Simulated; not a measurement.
**Density-of-states calculation of Ni$_{6}$Ir$_{3}$Pt$_{5}$Au$_{2}$ (part 1 of 3)**

System: Ni$_{6}$Ir$_{3}$Pt$_{5}$Au$_{2}$ (16 atoms in the cell).
Method: DFT PBE, scalar-relativistic, plane waves, PAW, spin-polarised.

The structure was built on a prototype by a generator; it need not be a known phase. It belongs to a series of runs on one base structure; here: elements placed on the fcc lattice at random, relaxed. Figures and captions count atoms from 1; the log counts them from 0 in places.

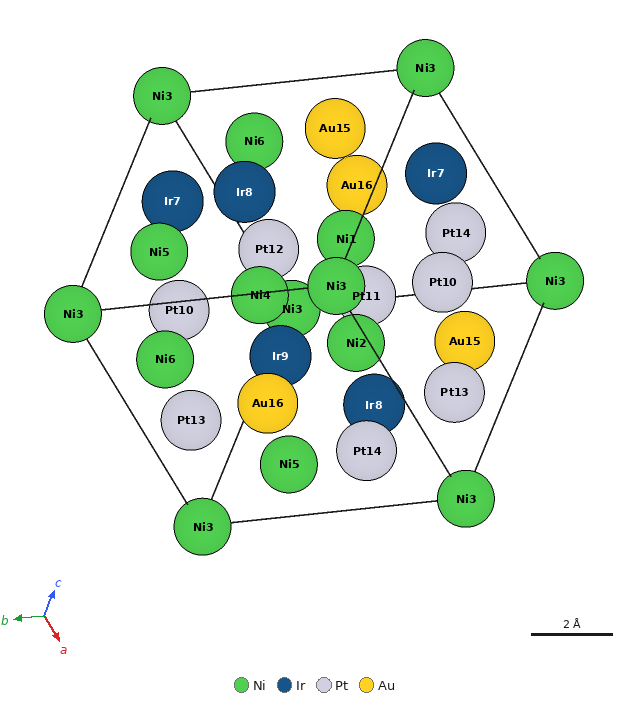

*The structure as given in the input (spheres-only view of the cell of the calculation, seen at an oblique angle; atoms are numbered from 1 in the order of the input). An atom can appear more than once, as a periodic image.*

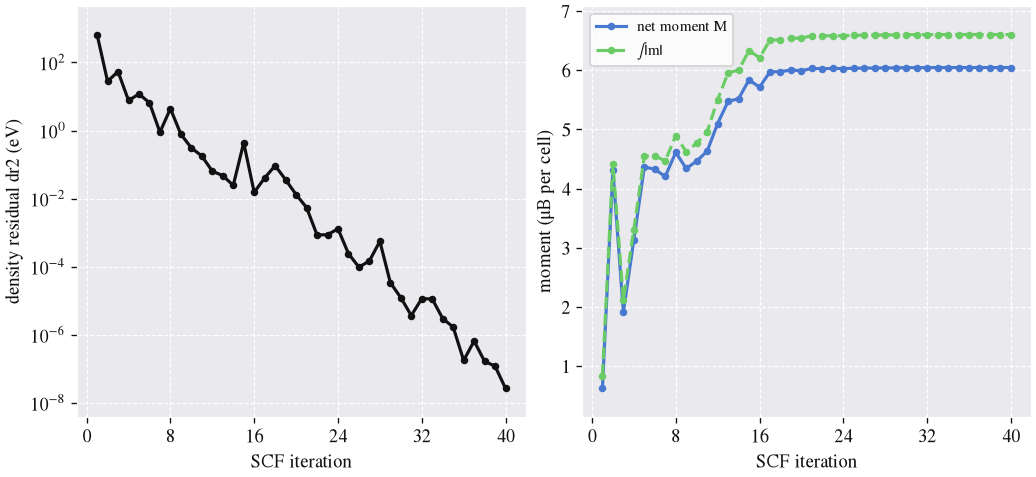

*Convergence of the self-consistent field: density residual dr2 and magnetic moment against the SCF iteration.*

The residual falls unevenly and jumps up by a factor of two or more 7 times on the way down. The net moment goes from 0.6 to 6.0 μB per cell.

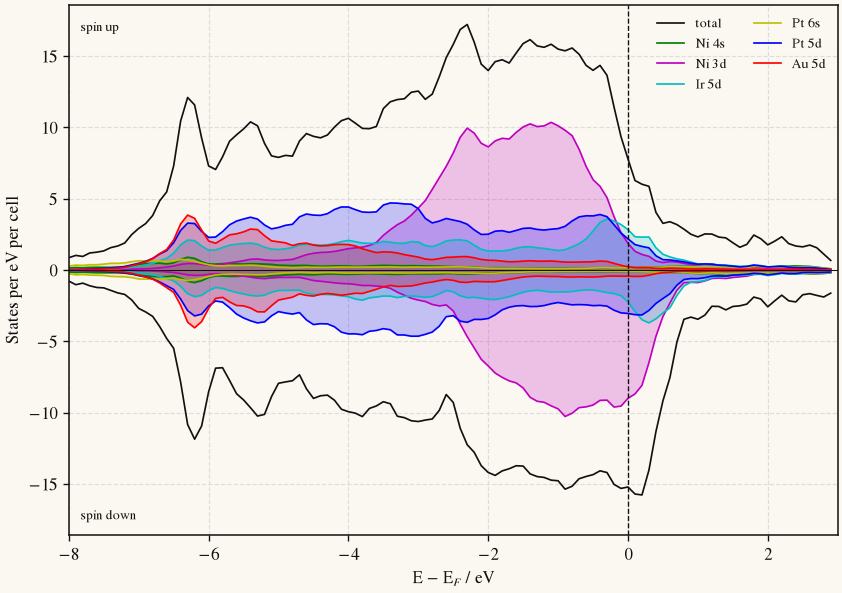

*Density of states (projected on Löwdin-orthogonalised atomic shells), with energies from the Fermi level.*

There are states at the Fermi level: a metal at this level of theory.

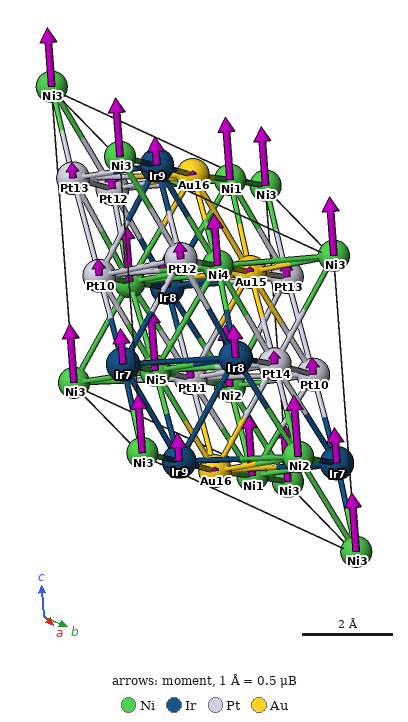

*Magnetic moments of the sites as pink arrows (ball-and-stick view of the cell of the calculation, set on other vectors, seen slightly off an axis; atoms are numbered from 1 in the order of the input); small moments hardly show. The run is collinear, so the axis drawn is arbitrary.*

Site moments: Ni1, Ni5 (0.71 μB); Ni2 (0.70 μB); Ni3 (0.67 μB); Ni6 (0.66 μB); Ni4 (0.60 μB); Ir7 (0.41 μB); Ir8 (0.38 μB), among others. They are counted near the atoms and needn't add up to the moment of the cell.

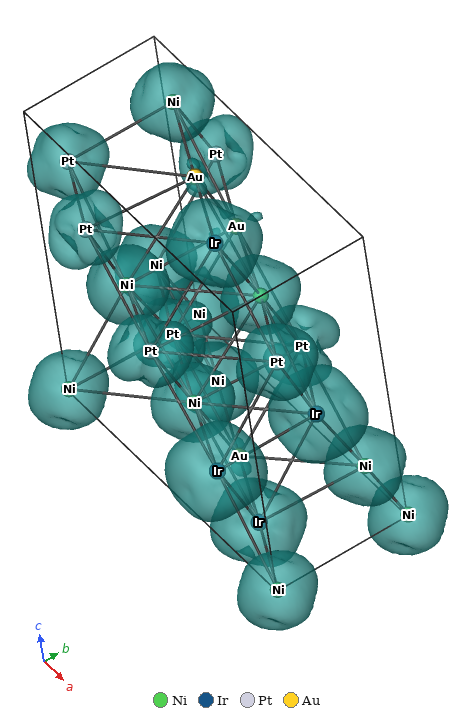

*Isosurfaces of the spin density at +0.04 (teal) and −0.04 e/Å³ (pink), seen slightly off an axis. Sticks mark near contacts. The outline is the cell set on symmetry axes.*

The cell of the calculation (16 atoms) carries 6.0 μB net. Only one sign reaches the isovalue. In a PAW calculation such maps are meaningful between the atoms, not at the nuclei.

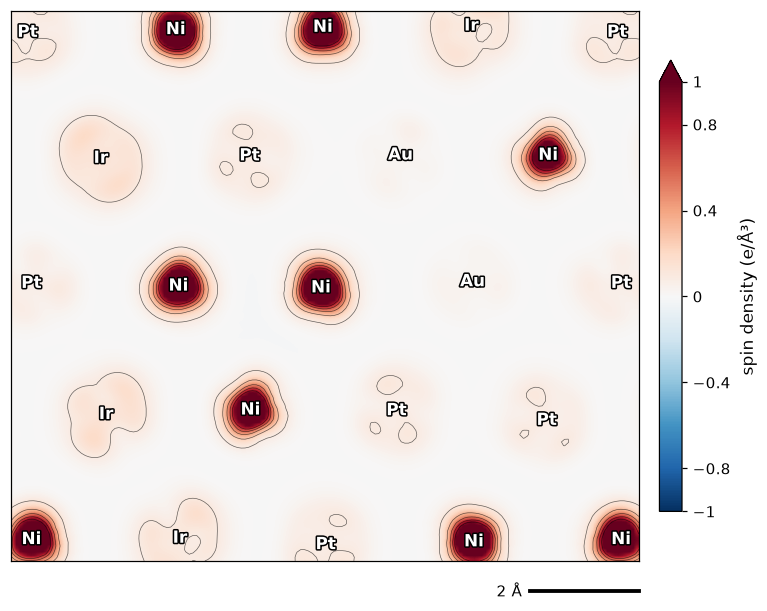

*Spin density on the (111) plane of the conventional cell.*

The section cuts through Ni, Ir, Pt and Au sites. The cell of the calculation (16 atoms) carries 6.0 μB net.

The input that produced these results follows, with the program's output.

## Input file
```yaml
crystal:
  lattice:
    - [-3.829628, 3.824106, -3.868492]
    - [3.845371, 3.853799, 3.882441]
    - [3.792009, -3.838055, -3.844823]
  atoms:
    - { symbol: Ni, position: [0.246989657, 0.2422078037, 0.485208918], spin: 0.74 }
    - { symbol: Ni, position: [0.4938069672, 0.2453237483, 0.2487862054], spin: 0.7 }
    - { symbol: Ni, position: [0.010185951, 0.9999602665, 0.0066017822], spin: 0.68 }
    - { symbol: Ni, position: [0.2482254031, 0.493257013, 0.2601847419], spin: 0.65 }
    - { symbol: Ni, position: [0.0039024929, 0.7529447155, 0.2545408691], spin: 0.71 }
    - { symbol: Ni, position: [0.2468557343, 0.7635288806, 0.9984171558], spin: 0.64 }
    - { symbol: Ir, position: [0.2421168688, 0.9861129718, 0.7475514584], spin: 0.38 }
    - { symbol: Ir, position: [0.9984394873, 0.5066873535, 0.4919419172], spin: 0.35 }
    - { symbol: Ir, position: [0.7560528304, 0.7488925095, 0.5092139902], spin: 0.3 }
    - { symbol: Pt, position: [0.4775869396, 0.9863292549, 0.4778580045], spin: 0.19 }
    - { symbol: Pt, position: [0.7532843681, 0.5057417295, 0.7513999375], spin: 0.19 }
    - { symbol: Pt, position: [0.4900720328, 0.7403985309, 0.7378939121], spin: 0.2 }
    - { symbol: Pt, position: [0.7608407639, 0.0037827557, 0.2517223021], spin: 0.17 }
    - { symbol: Pt, position: [0.7511832177, 0.2497295182, 0.0064888994], spin: 0.13 }
    - { symbol: Au, position: [0.0077628359, 0.2580296103, 0.7600264954] }
    - { symbol: Au, position: [0.4991978967, 0.5018357738, 0.0100990263] }
basis:
  ecutwfc: 420
kpoints:
  mp_grid: { grid: [5, 5, 6] }
hamiltonian:
  xc: pbe
scf:
  occupations: { method: gaussian, width: 0.1 }
  lower_state_search: "off"
  n_extra_bands: 11
output:
  forces: true
  stress: true
  eigenvalues: true
  populations: true
  dos:
    method: { smearing: { sigma: 0.1, scheme: gaussian } }
    projected: true
    de: 0.02
  write_density: true
  write_potential: true
  elf: true
  volumetric_format: npy
magnetization:
  spin_polarized: true
```

Launch command:
```bash
dft run input.yaml --threads 4 --pin off --max-ram 9216MiB --backend cpu --events-out ev --progress --plain --runs-dir out
```

## Log
```
Warning: the band count 155 (scf.n_extra_bands) hosts the net moment |M| = 6.0300 μB (N_el = 287) but caps the reachable moment at 2·n_bands − N_el = 23.0000 μB, below the 176 bands that the automatic rule leaves for it — a moment growing past the seed, or the majority channel's smearing tail, pins there with fewer empty majority states than that count leaves; raise or omit scf.n_extra_bands unless the cap is intended
scf.n_extra_bands = 11 over 144 filled bands (N_el = 287.0): the run solves 155 bands
Engine: dft, x86_64-unknown-linux-gnu
Pseudopotentials: kind: paw
Pseudopotential: Ni, paw, valence charge 18, recommended cutoff 420 eV (normal), Ni.paw
Pseudopotential: Ir, paw, valence charge 17, recommended cutoff 420 eV (normal), Ir.paw
Pseudopotential: Pt, paw, valence charge 18, recommended cutoff 420 eV (normal), Pt.paw
Pseudopotential: Au, paw, valence charge 19, recommended cutoff 420 eV (normal), Au.paw
Functional definition: PBE
  parameter kappa = 0.804
  parameter beta = 0.06672455060314922
  exchange = pbe_x(kappa = kappa, mu = beta*pi^2/3)
  correlation = pbe_c(beta = beta)
Crystal: 16 atoms, lattice volume = 226.144 Å³
Basis set: ecut = 420 eV, 4405 PW (Γ), exchange–correlation on 90×90×90 points (8 copies of the dense FFT grid, shifted against one another)
Bands: 155, of which v1, the nominal top of the filled ones, is band 144 counted from 1 (143 counted from 0)
Symmetry: 1 space group operations
Space group: P1 (ITA 1), of the structure as read, at distance tolerance 6.1e-5 Å
Magnetic group: BNS 1.1 (UNI 1), of the structure as read, at distance tolerance 6.1e-5 Å
k-points: 76 of 150 (time reversal used)
Non-local potential: Ni, projectors of the file, l = 0: 3, l = 1: 2, l = 2: 3, l = 3: 1
Non-local potential: Ir, projectors of the file, l = 0: 3, l = 1: 2, l = 2: 2, l = 3: 1
Non-local potential: Pt, projectors of the file, l = 0: 3, l = 1: 2, l = 2: 2, l = 3: 1
Non-local potential: Au, projectors of the file, l = 0: 3, l = 1: 2, l = 2: 2, l = 3: 1
PAW form: soft (Blöchl's): semilocal exchange-correlation on the pseudo side does not see the compensation charge
PAW one-centre angular grid: Ni, 590 points (default); XC on 64 Gauss nodes
PAW one-centre angular grid: Ir, 590 points (default); XC on 64 Gauss nodes
PAW one-centre angular grid: Pt, 590 points (default); XC on 64 Gauss nodes
PAW one-centre angular grid: Au, 590 points (default); XC on 64 Gauss nodes
Initial density: superposition of atomic densities (chi_scale 0.1, normalization cell, long waves kept (reshape's long-wave potential 0.05 eV rms))
Starting moments: Σ|m| = 6.03 μB on 14 of 16 sites
Initial wavefunctions: pseudopotential atomic-orbital guess
Functional: x = pbe(κ = 0.804, μ = 0.2195149727645171), c = pbe(β = 0.06672455060314922)
```

Cost: the PBE single point behind this (16 atoms in its input) needed 9.1 min of wall time on 4 threads of Intel Xeon Platinum 8488C (Sapphire Rapids), with a peak memory of 3.9 GiB. The machine was shared with other jobs. The program was a development build.
